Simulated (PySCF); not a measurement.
C2H2O (SMILES C=C=O)

Input

```
{"job": {"kind": "sp", "xc": "PBE0", "basis": "ma-def2-TZVP", "d3": "d3bj", "grid": 2}, "charge": 0, "multiplicity": 1}
C     -0.537083     0.020238    -0.063634
C      0.770384    -0.026838     0.071575
O      1.924028    -0.068810     0.190550
H     -1.034828     0.986868    -0.143187
H     -1.107320    -0.908430    -0.093457
```

Launched as:

```sh
OMP_NUM_THREADS=1 python redox_run.py task.json out
```

Geometry: PBE0-D3(BJ)/ma-def2-SVP.

These are results of PySCF, DFT single point, gas phase, functional PBE0, not measurements.

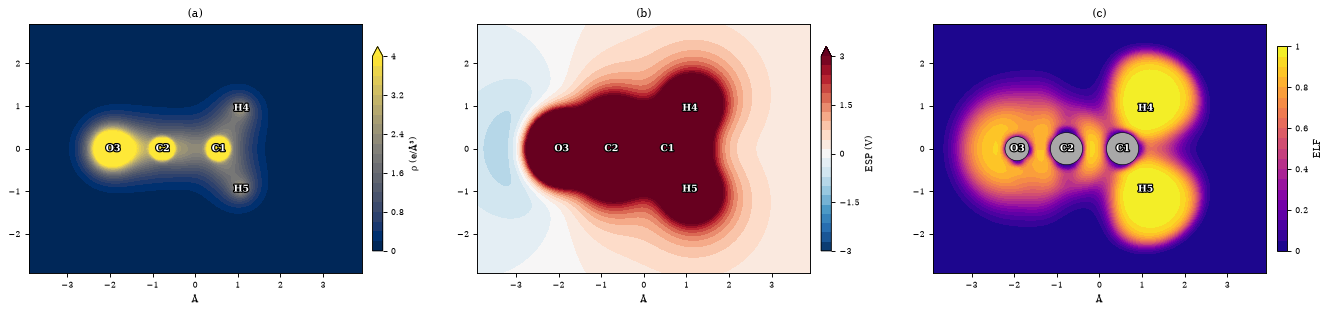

Figure 1. (a) electron density; (b) electrostatic potential; (c) electron localisation function on the molecular plane. Grey discs cover the atomic cores in the ELF map.

Interpret the plot.

Answer. The section cuts through C, O and H sites. C–O (1.16 Å): the density is about 3.7 e/Å³ at the midpoint; the ELF peaks at about 0.85 between the atoms (a short, multiple covalent bond). C–C (1.32 Å): ρ is about 2.3 e/Å³ halfway; the ELF peaks at about 0.90 between the atoms: a multiple bond. C–H (1.09 Å): the density is about 1.9 e/Å³ at the midpoint; the ELF climbs to about 1 towards the hydrogen, as it does in any bond to H: a covalent bond by its length. The ELF also peaks beside O3, away from the bonds: lone-pair regions. In this plane, outside the dense part of the molecule, the potential is most negative (−0.8 V) near O3.

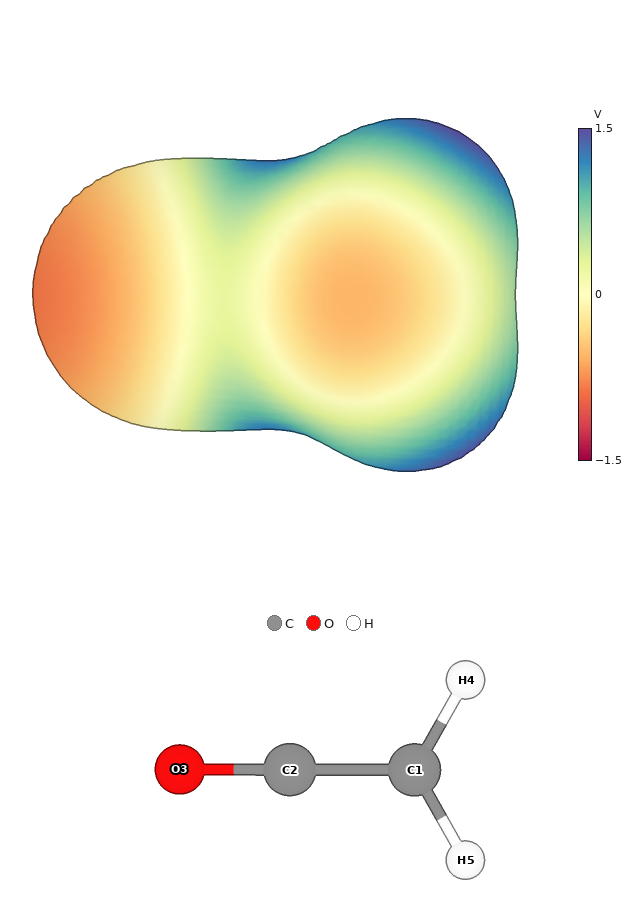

Figure 2. The electrostatic potential painted on the density surface at 0.002 e/bohr³, seen across its widest extent; the colour scale runs from red (negative) to blue (positive). The bare structure is drawn below in the same view.

Which sites attract a positive test charge, and which a negative one?

Answer. A positive charge is drawn to the negative regions and a negative charge to the positive ones. The most negative region (about −0.8 V) lies over O3, the most positive (about +1.5 V) over H4 and H5.

The PySCF run behind this (5 atoms in its input) took 3.9 s of wall time on one thread of Arm Neoverse N1, with a peak memory of 0.41 GiB. The host was shared, so the time is rough.
